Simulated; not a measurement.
# Li3Sn: which structure is lowest, part 2 of 3

2 trial structures of Li3Sn are relaxed, then compared.

DFT r2SCAN, scalar-relativistic, plane waves, PAW. Earlier steps stand in the parts before.

**4. A run with other settings**

input.yaml

```yaml
crystal:
  lattice:
    - [4.2092527503, 0.0, 0.0]
    - [0.0, 4.2092527503, 0.0]
    - [0.0, 0.0, 4.2092527503]
  atoms:
    - { symbol: Li, position: [0.0, 0.5, 0.5] }
    - { symbol: Li, position: [0.5, 0.0, 0.5] }
    - { symbol: Li, position: [0.5, 0.5, 0.0] }
    - { symbol: Sn, position: [0.0, 0.0, 0.0] }
basis:
  ecutwfc: 500
kpoints:
  mp_grid: { grid: [12, 12, 12] }
hamiltonian:
  xc: r2scan
scf:
  occupations: { method: gaussian, width: 0.1 }
  max_iter: 100
output:
  forces: true
  eigenvalues: true
  stress: true
total_charge: -6
```

Command:

```console
> dft run input.yaml --threads 1 --pin off --max-ram 2560MiB --backend cpu --events-out ev --progress --plain --runs-dir out
```

Output (excerpt; [...] marks lines left out):

```text
Warning: RAYON_NUM_THREADS=1 ignored (pool sized by the plan → 1); use --threads N
[...]
Pseudopotentials: kind: paw
Pseudopotential: Li, paw, valence charge 3, recommended cutoff 500 eV (meta_gga), Li.paw
Pseudopotential: Sn, paw, valence charge 14, recommended cutoff 500 eV (meta_gga), Sn.paw
Functional definition: r2SCAN
[...]
Crystal: 4 atoms, lattice volume = 74.579 Å³
[...]
--- Stress (GPa, compression-positive) ---
      -42.877222      -0.000000       0.000000
       -0.000000     -42.877222       0.000000
        0.000000       0.000000     -42.877222
  P = ⅓ Tr σ = -42.8772 GPa (-428.772 kbar)
--- Band table (eV; the first three rows and the last of 84) ---
  k-point 0: bands = ["-43.2977", "-43.2671", "-43.2671", "-17.6126", "-17.6126", "-17.5875", "-17.5875", "-17.5875", "-5.1171", "2.8650", "2.8650", "2.8650", "4.9882", "7.3134", "7.3134", "11.1375", "11.1375", "11.1375", "11.7899"]
[...]
```

Wall time 27 s (1 thread of Arm Neoverse V1, shared host); peak memory 0.54 GiB.

**5. Can this result be trusted?**

This run ends as converged. It gives a pressure of -43 GPa, far from the sound run.

Look at the input: total_charge is -6. The typed charge changes the electron count, so this is no longer the system that was meant.

The way back: delete total_charge (the default then holds).

```csv
run,ending,energy change,pressure (GPa),gap (eV),force (eV/Å),cycles,time
step 3,converged,-,0.0,0.00,0.00,-,60 s
altered,converged,not comparable,-42.9,0.00,0.00,12,27 s
```

Total energies don't compare across a change of charge; the pressure goes from 0.0 to -42.9 GPa. A charged periodic cell is neutralised by a uniform background, so its energy and pressure also depend on the cell's size.

**6. Relaxation repeated from the new cell (candidate A)**

input.yaml

```yaml
crystal:
  lattice:
    - [4.2092527503, 0.0, 0.0]
    - [0.0, 4.2092527503, 0.0]
    - [0.0, 0.0, 4.2092527503]
  atoms:
    - { symbol: Li, position: [0.0, 0.5, 0.5] }
    - { symbol: Li, position: [0.5, 0.0, 0.5] }
    - { symbol: Li, position: [0.5, 0.5, 0.0] }
    - { symbol: Sn, position: [0.0, 0.0, 0.0] }
basis:
  ecutwfc: 500
kpoints:
  mp_grid: { grid: [12, 12, 12] }
hamiltonian:
  xc: r2scan
scf:
  occupations: { method: gaussian, width: 0.1 }
output:
  forces: true
  stress: true
  eigenvalues: true
relax:
  adjacent_minimum: "off"
  f_tol: 0.01
  max_steps: 80
  cell: { stress_tol: 0.05 }
```

Command:

```console
> dft run input.yaml --threads 1 --pin off --max-ram 2560MiB --backend cpu --events-out ev --progress --plain --runs-dir out
```

Output (excerpt; [...] marks lines left out):

```text
Warning: RAYON_NUM_THREADS=1 ignored (pool sized by the plan → 1); use --threads N
[...]
[... 4 set-up lines as earlier in the session ...]
[...]
Crystal: 4 atoms, lattice volume = 74.579 Å³
[...]
--- Relaxed structure (1 steps of the walk, 1 accepted, 1 SCFs on fresh bases) ---
  F+E_penalty+E_count = -6655.19264971 eV   max|allowed force component| = 5.283e-30 eV/Å   (the final SCF, on the basis selected at the relaxed cell)
  cell:  # Å, volume = 74.5787 Å³
    - [4.2092527503, 0.0, 0.0]
    - [0.0, 4.2092527503, 0.0]
    - [0.0, 0.0, 4.2092527503]
  atoms:
    - { symbol: Li, position: [0.0, 0.5, 0.5] }
    - { symbol: Li, position: [0.5, 0.0, 0.5] }
    - { symbol: Li, position: [0.5, 0.5, 0.0] }
    - { symbol: Sn, position: [0.0, 0.0, 0.0] }
```

It took 28 s on 1 thread of Arm Neoverse V1, shared host; peak memory 0.56 GiB.

Relaxation path:

```
step  E - E(step 1) (eV/cell)  largest force component (eV/Å)  pressure (GPa)  volume (Å³)
   1                   0.0000                          0.0000           -0.04        74.58
   2                   0.0000                          0.0000           -0.04        74.58
```

Step 1 is the start. Step 2 repeats the geometry before it on a plane-wave basis chosen anew for that cell, so its energy need not be comparable with the rows above.

|  | before | after | change |
| --- | --- | --- | --- |
| a (Å) | 4.209 | 4.209 | 0.0 % |
| b (Å) | 4.209 | 4.209 | 0.0 % |
| c (Å) | 4.209 | 4.209 | 0.0 % |
| volume (Å³/atom) | 18.64 | 18.64 | 0.0 % |
| shortest distance (Å) | 2.976 | 2.976 | 0.0 % |
| space group (0.01 Å) | Pm-3m | Pm-3m | same |

The run keeps the 48 symmetry operations of the start, so it could not have lowered the symmetry.

**7. Candidate B: Ni3Sn (D0_19) type (P6_3/mmc, No. 194)**

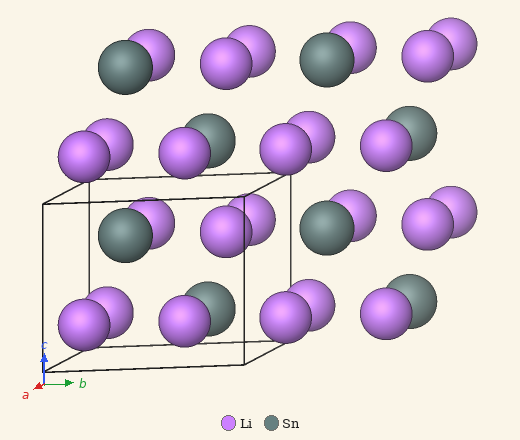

The start of candidate B, seen slightly off an axis (lithium purple, tin teal); 1×2×2 cells, with atoms on the faces drawn twice.

```
CELL_PARAMETERS angstrom
5.87905 0.00000 0.00000
-2.93953 5.09141 0.00000
0.00000 0.00000 4.71885
ATOMIC_POSITIONS crystal
Li 0.83300 0.66600 0.25000
Li 0.16700 0.83300 0.75000
Li 0.33400 0.16700 0.25000
Li 0.16700 0.33400 0.75000
Li 0.83300 0.16700 0.25000
Li 0.66600 0.83300 0.75000
Sn 0.33333 0.66667 0.25000
Sn 0.66667 0.33333 0.75000
```

**8. Quick check of gap, pressure and forces (candidate B)**

input.yaml

```yaml
crystal:
  lattice:
    - [5.8790523147, 0.0, 0.0]
    - [-2.9395261574, 5.0914086547, 0.0]
    - [0.0, 0.0, 4.7188465752]
  atoms:
    - { symbol: Li, position: [0.833, 0.666, 0.25] }
    - { symbol: Li, position: [0.167, 0.833, 0.75] }
    - { symbol: Li, position: [0.334, 0.167, 0.25] }
    - { symbol: Li, position: [0.167, 0.334, 0.75] }
    - { symbol: Li, position: [0.833, 0.167, 0.25] }
    - { symbol: Li, position: [0.666, 0.833, 0.75] }
    - { symbol: Sn, position: [0.3333333333, 0.6666666667, 0.25] }
    - { symbol: Sn, position: [0.6666666667, 0.3333333333, 0.75] }
basis:
  ecutwfc: 500
kpoints:
  mp_grid: { grid: [6, 6, 4] }
hamiltonian:
  xc: r2scan
scf:
  occupations: { method: gaussian, width: 0.1 }
  lower_state_search: "off"
output:
  forces: true
  stress: true
  eigenvalues: true
```

Command:

```console
> dft run input.yaml --threads 1 --pin off --max-ram 2560MiB --backend cpu --events-out ev --progress --plain --runs-dir out
```

Output (excerpt; [...] marks lines left out):

```text
Warning: RAYON_NUM_THREADS=1 ignored (pool sized by the plan → 1); use --threads N
[...]
[... 4 set-up lines as earlier in the session ...]
[...]
Crystal: 8 atoms, lattice volume = 141.248 Å³
[...]
  atom   5  Li    -0.17966464     0.10372943     0.00000000
  atom   6  Li    -0.17966464    -0.10372943     0.00000000
  atom   7  Sn    -0.00000000     0.00000000     0.00000000
  atom   8  Sn     0.00000000    -0.00000000     0.00000000
[...]
--- Stress (GPa, compression-positive) ---
        0.885656       0.000000       0.000000
        0.000000       0.885656       0.000000
        0.000000       0.000000       1.429543
  P = ⅓ Tr σ = 1.0670 GPa (10.670 kbar)
--- Band table (eV; the first three rows and the last of 21) ---
[...]
```

Run time: 15 s. Hardware: 1 thread of Arm Neoverse V1, shared host; peak memory 0.72 GiB.

Read-out: pressure 1.1 GPa, largest force 0.21 eV/Å, gap on this mesh none (metal). By this gap the next run takes a mesh of 6×6×8.

(Continued in part 3 of 3.)
